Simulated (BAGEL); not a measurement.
# One shape, several levels: doublet C2H3BrO+

We compute a comparison of 3 runs (UHF/STO-3G, UHF/3-21G, ROHF/6-31G*) of doublet C2H3BrO+. 

The results are computed with BAGEL 1.2.2.

4 further runs of the same task are left out: 4 that didn't finish.

### Step 1. The structure to begin with

C2H3BrO+ has 7 atoms, charge +1, and is taken as a doublet. As SMILES of the parent species, `CC(=O)Br`. The shape is that of a PBE0-D4/def2-TZVP optimisation. That shape belongs to the parent species and isn't relaxed for this state.

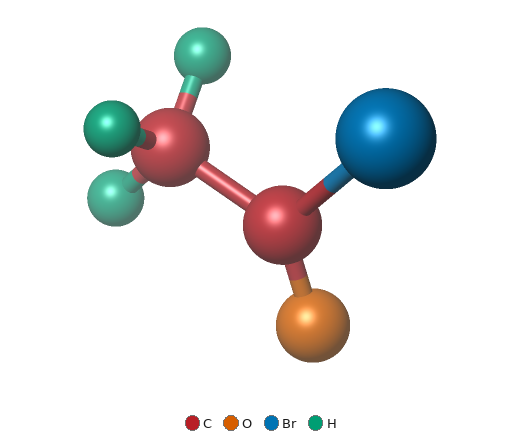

The structure, seen from a chosen angle (carbon red, oxygen orange, bromine blue, hydrogen teal).

### Step 2. A single-point energy at UHF/STO-3G (density fitting with cc-pvqz-jkfit) (run 1)

The input, input.json:

```json
{ "bagel" : [

{
  "title" : "molecule",
  "basis" : "sto-3g",
  "df_basis" : "cc-pvqz-jkfit",
  "angstrom" : "true",
  "geometry" : [
    { "atom" : "C", "xyz" : [       0.317220,       0.588950,       0.223620 ] },
    { "atom" : "C", "xyz" : [      -0.346220,      -0.731400,       0.032370 ] },
    { "atom" : "O", "xyz" : [      -0.609500,      -1.539260,       0.844740 ] },
    { "atom" : "Br", "xyz" : [      -0.791980,      -1.052340,      -1.866800 ] },
    { "atom" : "H", "xyz" : [       0.547050,       0.728270,       1.279450 ] },
    { "atom" : "H", "xyz" : [      -0.343270,       1.379670,      -0.135480 ] },
    { "atom" : "H", "xyz" : [       1.226720,       0.626100,      -0.377900 ] }
  ]
},

{ "title" : "uhf", "charge" : 1, "nopen" : 1 },

{ "title" : "print", "file" : "orbitals.molden", "orbitals" : "true" }

]}
```

Started as:

```bash
BAGEL_NUM_THREADS=1 BAGEL input.json > input.out
```

The log of the run:

```text
* using 1 threads per process

  ===============================================================
  ===============================================================

  *** Geometry ***

  { "atom" : "C", "xyz" : [      0.599459,      1.112954,      0.422581 ] },
  { "atom" : "C", "xyz" : [     -0.654261,     -1.382146,      0.061170 ] },
  { "atom" : "O", "xyz" : [     -1.151788,     -2.908780,      1.596327 ] },
  { "atom" : "Br", "xyz" : [     -1.496625,     -1.988634,     -3.527741 ] },
  { "atom" : "H", "xyz" : [      1.033775,      1.376231,      2.417810 ] },
  { "atom" : "H", "xyz" : [     -0.648686,      2.607198,     -0.256020 ] },
  { "atom" : "H", "xyz" : [      2.318165,      1.183158,     -0.714128 ] },

  Number of auxiliary basis functions:      689

  Since a DF basis is specified, we compute 2- and 3-index integrals:
    o Being stored without compression. Storage requirement is 0.007 GB

  Number of basis functions:       36
  Number of electrons      :       58

    * METHOD: MOLECULE                             0.44

  *** Open-shell HF ***

  === Nuclear Repulsion ===
   229.0045795586

      * DIIS with orbital gradients will be used.

  === UHF iteration (sto-3g) ===
      0      -2694.55631952          0.04324626           0.11
      1      -2694.71277495          0.02753394           0.10
      2      -2694.75312997          0.01647288           0.11
      3      -2694.77624967          0.00264124           0.11
      4      -2694.78017174          0.00123381           0.10
      5      -2694.78146489          0.00043814           0.10
      6      -2694.78183187          0.00017207           0.11
      7      -2694.78194092          0.00011633           0.11
      8      -2694.78202336          0.00007848           0.11
      9      -2694.78207036          0.00003778           0.10
     10      -2694.78208126          0.00000853           0.10
     11      -2694.78208205          0.00000481           0.11
     12      -2694.78208235          0.00000257           0.11
     13      -2694.78208247          0.00000172           0.10
     14      -2694.78208253          0.00000096           0.10
     15      -2694.78208253          0.00000051           0.10
     16      -2694.78208253          0.00000024           0.10
     17      -2694.78208254          0.00000012           0.10
     18      -2694.78208254          0.00000006           0.11
     19      -2694.78208254          0.00000003           0.10
     20      -2694.78208254          0.00000001           0.10
     21      -2694.78208254          0.00000001           0.10
    * SCF iteration converged.

    * S^2 (UHF) is 0.8366

    * Permanent dipole moment:
           (   -0.524772,    -0.652864,    -1.376435) a.u.

    * METHOD: UHF                                  2.44

    * METHOD: PRINT                                0.00

  ===============================================================
```

It took 3 s on 1 thread of Arm Neoverse V1, shared host; peak memory 0.085 GiB.

### Step 3. A single-point energy at UHF/3-21G (density fitting with cc-pvqz-jkfit) (run 2)

The input, job.json:

```json
{ "bagel" : [

{
  "title" : "molecule",
  "basis" : "3-21g",
  "df_basis" : "cc-pvqz-jkfit",
  "angstrom" : true,
  "geometry" : [
    { "atom" : "C", "xyz" : [    0.317220,    0.588950,    0.223620 ] },
    { "atom" : "C", "xyz" : [   -0.346220,   -0.731400,    0.032370 ] },
    { "atom" : "O", "xyz" : [   -0.609500,   -1.539260,    0.844740 ] },
    { "atom" : "Br", "xyz" : [   -0.791980,   -1.052340,   -1.866800 ] },
    { "atom" : "H", "xyz" : [    0.547050,    0.728270,    1.279450 ] },
    { "atom" : "H", "xyz" : [   -0.343270,    1.379670,   -0.135480 ] },
    { "atom" : "H", "xyz" : [    1.226720,    0.626100,   -0.377900 ] }
  ]
},
{ "title" : "uhf", "charge" : 1, "nopen" : 1 },
{ "title" : "print", "file" : "orbitals.molden", "orbitals" : true }

]}
```

Started as:

```bash
BAGEL_NUM_THREADS=1 BAGEL job.json > job.out
```

The log of the run:

```text
* using 1 threads per process

  ===============================================================
  ===============================================================

  *** Geometry ***

  { "atom" : "C", "xyz" : [      0.599459,      1.112954,      0.422581 ] },
  { "atom" : "C", "xyz" : [     -0.654261,     -1.382146,      0.061170 ] },
  { "atom" : "O", "xyz" : [     -1.151788,     -2.908780,      1.596327 ] },
  { "atom" : "Br", "xyz" : [     -1.496625,     -1.988634,     -3.527741 ] },
  { "atom" : "H", "xyz" : [      1.033775,      1.376231,      2.417810 ] },
  { "atom" : "H", "xyz" : [     -0.648686,      2.607198,     -0.256020 ] },
  { "atom" : "H", "xyz" : [      2.318165,      1.183158,     -0.714128 ] },

  Number of auxiliary basis functions:      689

  Since a DF basis is specified, we compute 2- and 3-index integrals:
    o Being stored without compression. Storage requirement is 0.017 GB

  Number of basis functions:       55
  Number of electrons      :       58

    * METHOD: MOLECULE                             0.44

  *** Open-shell HF ***

  === Nuclear Repulsion ===
   229.0045795586

      * DIIS with orbital gradients will be used.

  === UHF iteration (3-21g) ===
      0      -2710.96683113          0.05011388           0.18
      1      -2711.00677451          0.05488060           0.17
      2      -2711.02524029          0.05086807           0.17
      3      -2711.15483666          0.00182404           0.17
      4      -2711.15612511          0.00084591           0.16
      5      -2711.15678428          0.00047645           0.17
      6      -2711.15713383          0.00036514           0.17
      7      -2711.15725935          0.00041291           0.17
      8      -2711.15705619          0.00033357           0.17
      9      -2711.15689110          0.00023284           0.16
     10      -2711.15689574          0.00015798           0.17
     11      -2711.15711642          0.00007986           0.16
     12      -2711.15720980          0.00004174           0.17
     13      -2711.15727585          0.00002357           0.17
     14      -2711.15732132          0.00002419           0.17
     15      -2711.15733733          0.00002185           0.17
[... 45 lines of this table left out ...]
     61      -2711.15750275          0.00000003           0.17
     62      -2711.15750275          0.00000003           0.17
     63      -2711.15750275          0.00000003           0.17
     64      -2711.15750275          0.00000002           0.17
     65      -2711.15750275          0.00000002           0.16
     66      -2711.15750275          0.00000001           0.17
     67      -2711.15750275          0.00000001           0.17
     68      -2711.15750275          0.00000001           0.16
    * SCF iteration converged.

    * S^2 (UHF) is 0.8398

    * Permanent dipole moment:
           (   -0.563439,    -1.073838,    -0.311456) a.u.

    * METHOD: UHF                                 11.83

    * METHOD: PRINT                                0.01

  ===============================================================
```

Wall time 13 s (1 thread of Arm Neoverse V1, shared host); peak memory 0.11 GiB.

### Step 4. The energy at ROHF/6-31G(d) (density fitting with cc-pvqz-jkfit, spherical functions) (run 3)

input.json, as its differences from that of step 2:

```diff
@@ -4,5 +4,5 @@
   "title" : "molecule",
-  "basis" : "sto-3g",
+  "basis" : "6-31gs.json",
   "df_basis" : "cc-pvqz-jkfit",
-  "angstrom" : "true",
+  "angstrom" : true,
   "geometry" : [
@@ -18,5 +18,5 @@
 
-{ "title" : "uhf", "charge" : 1, "nopen" : 1 },
+{ "title" : "rohf", "charge" : 1, "nopen" : 1 },
 
-{ "title" : "print", "file" : "orbitals.molden", "orbitals" : "true" }
+{ "title" : "print", "file" : "orbitals.molden", "orbitals" : true }
```

The basis set 6-31G* is read from a file made from the Basis Set Exchange's data (not shown).

Started as:

```bash
BAGEL_NUM_THREADS=1 BAGEL input.json > input.out
```

The log of the run:

```text
* using 1 threads per process

  ===============================================================
  ===============================================================

  *** Geometry ***

  { "atom" : "C", "xyz" : [      0.599459,      1.112954,      0.422581 ] },
  { "atom" : "C", "xyz" : [     -0.654261,     -1.382146,      0.061170 ] },
  { "atom" : "O", "xyz" : [     -1.151788,     -2.908780,      1.596327 ] },
  { "atom" : "Br", "xyz" : [     -1.496625,     -1.988634,     -3.527741 ] },
  { "atom" : "H", "xyz" : [      1.033775,      1.376231,      2.417810 ] },
  { "atom" : "H", "xyz" : [     -0.648686,      2.607198,     -0.256020 ] },
  { "atom" : "H", "xyz" : [      2.318165,      1.183158,     -0.714128 ] },

  Number of auxiliary basis functions:      689

  Since a DF basis is specified, we compute 2- and 3-index integrals:
    o Being stored without compression. Storage requirement is 0.035 GB

  Number of basis functions:       80
  Number of electrons      :       58

    * METHOD: MOLECULE                             0.56

  *** Open-shell HF ***

  === Nuclear Repulsion ===
   229.0045795586

      * DIIS with orbital gradients will be used.

  === ROHF iteration (6-31gs.json) ===
      0      -2723.83169953          0.04184805           0.26
      1      -2723.89457698          0.04238627           0.25
      2      -2723.94078673          0.03594239           0.25
      3      -2724.07141246          0.00186276           0.25
      4      -2724.07325805          0.00084455           0.26
      5      -2724.07403024          0.00057628           0.26
      6      -2724.07458136          0.00041427           0.26
      7      -2724.07511620          0.00029379           0.26
      8      -2724.07546708          0.00019406           0.26
      9      -2724.07563254          0.00009677           0.26
     10      -2724.07567242          0.00004134           0.26
     11      -2724.07567639          0.00001599           0.25
     12      -2724.07567622          0.00000922           0.25
     13      -2724.07567624          0.00000343           0.25
     14      -2724.07567624          0.00000214           0.26
     15      -2724.07567625          0.00000109           0.26
     16      -2724.07567624          0.00000070           0.26
     17      -2724.07567624          0.00000054           0.26
     18      -2724.07567624          0.00000038           0.25
     19      -2724.07567624          0.00000020           0.25
     20      -2724.07567624          0.00000008           0.25
     21      -2724.07567623          0.00000004           0.25
     22      -2724.07567623          0.00000003           0.25
     23      -2724.07567623          0.00000002           0.26
     24      -2724.07567623          0.00000002           0.26
     25      -2724.07567623          0.00000002           0.26
     26      -2724.07567623          0.00000002           0.26
     27      -2724.07567623          0.00000002           0.26
     28      -2724.07567623          0.00000001           0.26
     29      -2724.07567623          0.00000001           0.26
    * SCF iteration converged.

    * S^2 (ROHF) is 0.7500

    * Permanent dipole moment:
           (   -0.396259,    -0.952422,     0.397757) a.u.

    * METHOD: ROHF                                 8.02

    * METHOD: PRINT                                0.02

  ===============================================================
```

Run time: 9 s. Hardware: 1 thread of Arm Neoverse V1, shared host; peak memory 0.15 GiB.

### Step 5. The series

```
run                                                                  level   energy (Eh)   ⟨S²⟩  wall time
  1                        UHF/STO-3G (density fitting with cc-pvqz-jkfit)  -2694.782083  0.837        3 s
  2                         UHF/3-21G (density fitting with cc-pvqz-jkfit)  -2711.157503  0.840       13 s
  3  ROHF/6-31G* (density fitting with cc-pvqz-jkfit, spherical functions)  -2724.075676  0.750        9 s
```

### Step 6. Summary of results

| quantity | value |
| --- | --- |
| run 3: total energy | -2724.07568 Eh |
| run 3: ⟨S²⟩ | 0.750 |

In run 1 the basis is minimal, so the values are rough. All runs together took 25 s, the longest 13 s.
